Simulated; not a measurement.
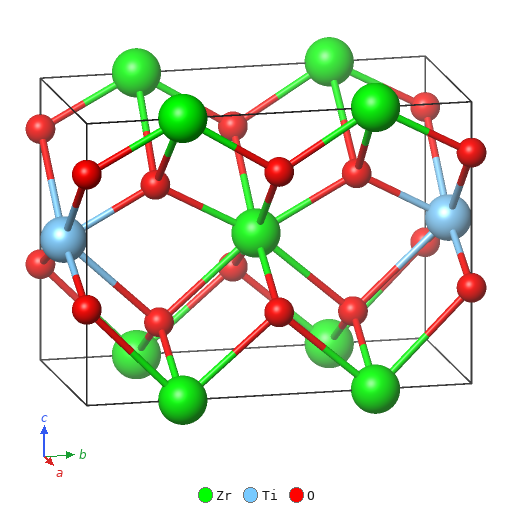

System: Zr₃TiO₈, space group Pmm2 (No. 25) (cell built by us, not taken from a database). The picture shows the cell.

Structure:
```
CELL_PARAMETERS angstrom
3.53274 0.00000 0.00000
0.00000 7.07492 0.00000
0.00000 0.00000 5.18593
ATOMIC_POSITIONS crystal
Zr 0.00000 0.75052 0.99956
Ti 0.50000 0.00000 0.50828
O 0.50000 0.76149 0.68380
O 0.50000 0.75206 0.19553
O 0.00000 0.00000 0.34002
O 0.00000 0.00000 0.81964
Zr 0.00000 0.24948 0.99956
Zr 0.50000 0.50000 0.49245
O 0.50000 0.23851 0.68380
O 0.50000 0.24794 0.19553
O 0.00000 0.50000 0.29172
O 0.00000 0.50000 0.79012
```

How it was computed, with an electronic-structure code: Born effective charges by linear response at the zone centre, in units of the proton charge, Cartesian axes of the given cell; DFT, PBEsol, plane waves, PAW. Level: PBEsol, no spin polarisation.

periodic directions 3; potentials PAW; wave cutoff 420 eV; k mesh 6×4×4.

What does the calculation give for the mean Born effective charge of each atom? The cases: Zr 1; Ti; O 1; O 2; O 3; O 4; Zr 2; Zr 3; O 5; O 6; O 7; O 8.

The largest in size is that of Zr 3, 5.68 e, and the charges add up to 0.00 e. O 3 is the most anisotropic: its diagonal components run from −4.59 to −1.60 e.

| atom | mean Born effective charge (e) | Born charge xx (e) | Born charge zz (e) |
| --- | --- | --- | --- |
| Zr 1 | 5.49 | 5.712 | 5.016 |
| Ti | 5.58 | 6.745 | 4.084 |
| O 1 | −2.76 | −1.917 | −2.252 |
| O 2 | −2.79 | −3.860 | −2.438 |
| O 3 | −2.78 | −4.594 | −2.134 |
| O 4 | −2.77 | −2.014 | −2.394 |
| Zr 2 | 5.49 | 5.712 | 5.016 |
| Zr 3 | 5.68 | 5.865 | 4.700 |
| O 5 | −2.76 | −1.917 | −2.252 |
| O 6 | −2.79 | −3.860 | −2.438 |
| O 7 | −2.79 | −3.743 | −2.393 |
| O 8 | −2.82 | −2.128 | −2.515 |

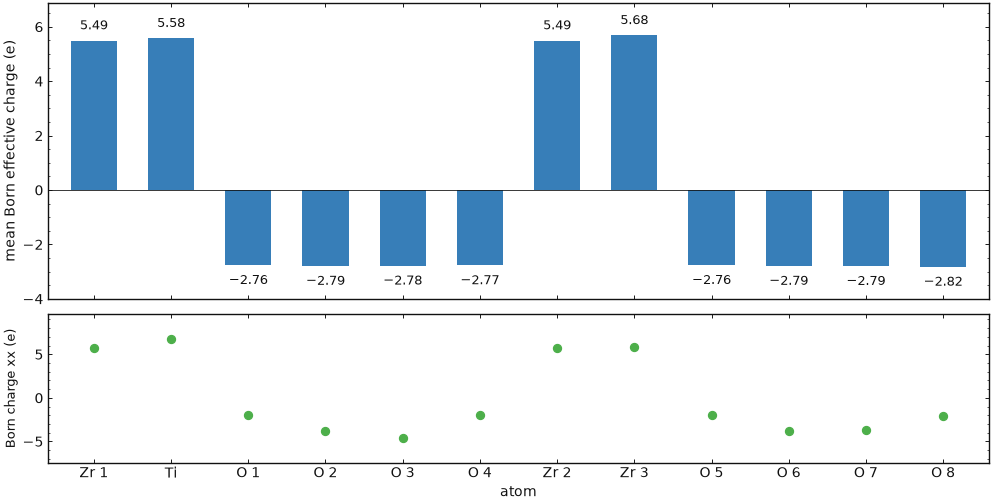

Keep in mind: empty bands loosely converged; reference bands not vouched for.

Timing: the PBEsol phonon run behind this took 2.2 min (wall time) on one NVIDIA H100 GPU, with 2 threads of AMD EPYC 7R13 (Zen 3). The host was shared, so the time is rough. The program was a development build.
